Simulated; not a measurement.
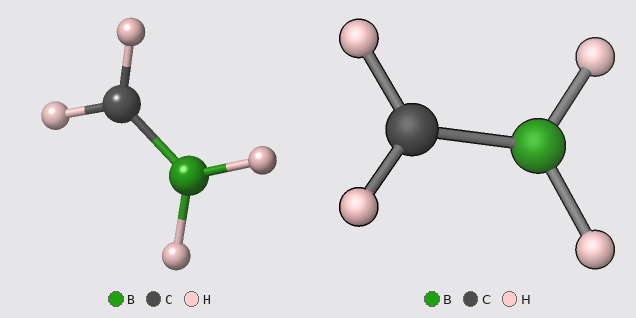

Both panels show the same species.

The species has charge −1 and is a spin singlet. Computed geometry: PBE-D4/def2-SVPD optimisation. No frequency run is at hand to confirm it as a minimum.

**What is the molecular formula?**

CH₄B⁻, 6 atoms: 1 carbon, 4 hydrogen and 1 boron.

**How many atoms are distinct by symmetry?**

4: 1 B, 1 C, 2 H, 2 H.

Timing: the calculation behind this (6 atoms in its input) took 17 s on 2 threads of Arm Neoverse V2. The host was shared, so the time is rough. The program was a development build.
